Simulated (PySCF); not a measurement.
# Run report: C$_{2}$H$_{9}$PSSi$_{2}$, excited-state calculation

System: C$_{2}$H$_{9}$PSSi$_{2}$.
Method: TDDFT PBE0/def2-SVPD, vertical, IEF-PCM acetonitrile (non-equilibrium linear response), core orbitals frozen in the response (PySCF 2.14.0).

The geometry comes from this level: PBE0-D3(BJ)/def2-SVP. It belongs to a series of runs on one base structure; here: solvent acetonitrile.

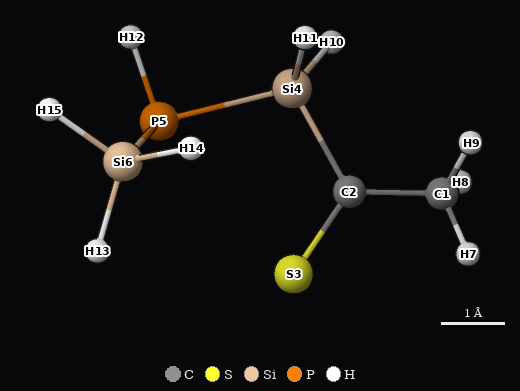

Fig. 1: The structure as given in the input (ball-and-stick view, seen at a tilt; atoms are numbered from 1 in the order of the input).

**Input file**
```
{"job": {"kind": "uv", "xc": "PBE0", "basis": "def2-SVPD", "solvent": "acetonitrile", "nstates": 6, "ntriplets": 0}, "charge": 0, "multiplicity": 1}
C     -2.736887     0.404109     0.083383
C     -1.314530     0.233406    -0.335396
S     -0.675780     0.978606    -1.635195
Si    -0.175602    -0.900839     0.691243
P      1.551359    -1.429756    -0.641152
Si     2.573649     0.598859    -0.572152
H     -3.240640     1.195703    -0.488861
H     -3.274515    -0.548577    -0.071173
H     -2.804772     0.619460     1.163521
H     -0.933424    -2.127970     1.095141
H      0.181619    -0.156627     1.942471
H      2.316029    -1.997028     0.429510
H      2.637801     1.177820    -1.942874
H      1.908481     1.563273     0.357244
H      3.971315     0.371155    -0.084764
```

The first line tells a small driver script what to run in PySCF; the rest is the geometry in Å.

Run on 1 CPU thread, shared host.

Run as:
```bash
OMP_NUM_THREADS=1 python <driver script> task.json out
```

**Output**
```
coarse grid: 14248 points
cycle   1  E = -1398.9069485466  dE =  1.693e-01  |g| = 2.574e-01  |ddm| = 4.713e+00
cycle   2  E = -1398.8999719850  dE =  6.977e-03  |g| = 3.142e-01  |ddm| = 1.072e+00
cycle   3  E = -1398.9254732357  dE = -2.550e-02  |g| = 8.462e-02  |ddm| = 4.899e-01
cycle   4  E = -1398.9273190014  dE = -1.846e-03  |g| = 2.953e-02  |ddm| = 1.415e-01
cycle   5  E = -1398.9275649929  dE = -2.460e-04  |g| = 3.110e-03  |ddm| = 4.946e-02
cycle   6  E = -1398.9275675686  dE = -2.576e-06  |g| = 1.347e-03  |ddm| = 1.020e-02
final grid: 118288 points
cycle   7  E = -1399.0821218719  dE = -9.806e-06  |g| = 8.980e-03  |ddm| = 7.823e-02
cycle   8  E = -1399.0820744336  dE =  4.744e-05  |g| = 1.562e-02  |ddm| = 3.200e-02
cycle   9  E = -1399.0821444586  dE = -7.003e-05  |g| = 1.762e-03  |ddm| = 2.060e-02
cycle  10  E = -1399.0821453268  dE = -8.682e-07  |g| = 1.394e-04  |ddm| = 2.733e-03
cycle  11  E = -1399.0821453317  dE = -4.872e-09  |g| = 4.939e-05  |ddm| = 3.886e-04
cycle  12  E = -1399.0821453324  dE = -7.510e-10  |g| = 1.446e-05  |ddm| = 1.397e-04
```

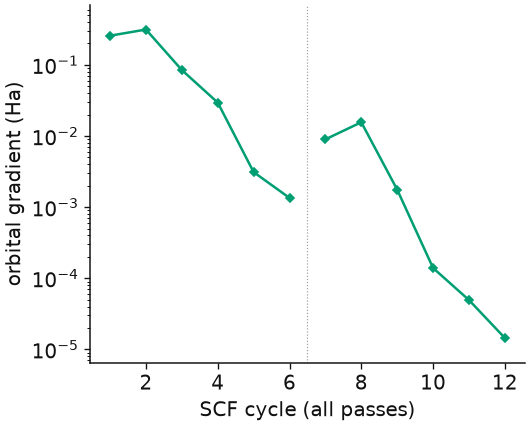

Fig. 2: Convergence of the self-consistent field: orbital gradient against the SCF cycle. The dotted line marks the change from a coarse to the final integration grid. The first 6 cycles use a coarse grid, the final grid takes over at cycle 7, and the field converges after 12 cycles in all.

```
converged SCF energy = -1399.0821453324

Static polarisability (au): isotropic 194.557, principal 163.250 199.346 221.075

Singlet excitations
state   eV       nm        f      main configurations
  1   2.2982    539.5   0.00002   H->L 1.00
  2   3.8132    325.1   0.00369   H-1->L 1.00
  3   4.7800    259.4   0.00037   H-2->L 0.85, H-3->L 0.11
  4   5.2388    236.7   0.01567   H-4->L 0.50, H-5->L 0.28, H-3->L 0.18
  5   5.3729    230.8   0.11596   H-3->L 0.48, H->L+1 0.22, H-2->L 0.09
  6   5.4533    227.4   0.05015   H->L+1 0.76, H-3->L 0.15
```

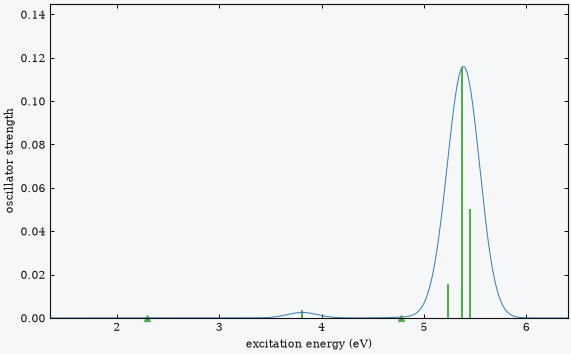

Fig. 3: Computed excitations as sticks (degenerate states added up, dark ones marked on the axis), with a Gaussian envelope of 0.35 eV full width at half maximum, scaled to the tallest. Of the 6 states the lowest lies at 2.30 eV (f = 0.000); the strongest line is at 5.37 eV, or 231 nm (f = 0.116).

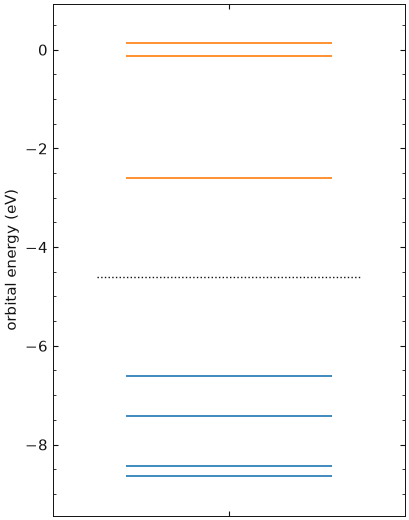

Fig. 4: Orbital energies near the frontier; the dotted line parts filled from empty levels, and levels within 0.02 eV of each other stand side by side. Highest filled −6.62 eV, lowest empty −2.60 eV, 4.02 eV apart.

**Results in brief**

| quantity | value |
| --- | --- |
| outcome | converged |
| total energy | −1399.082145 hartree |
| HOMO | −6.62 eV |
| LUMO | −2.60 eV |
| dipole moment | 3.74 D |
| mean polarisability | 194.56 a.u. |
| lowest excitation | 2.30 eV |
| wall time | 31 s |
| peak memory | 1 GiB |

Hardware used: one thread of Arm Neoverse V1. The machine was shared with other jobs.
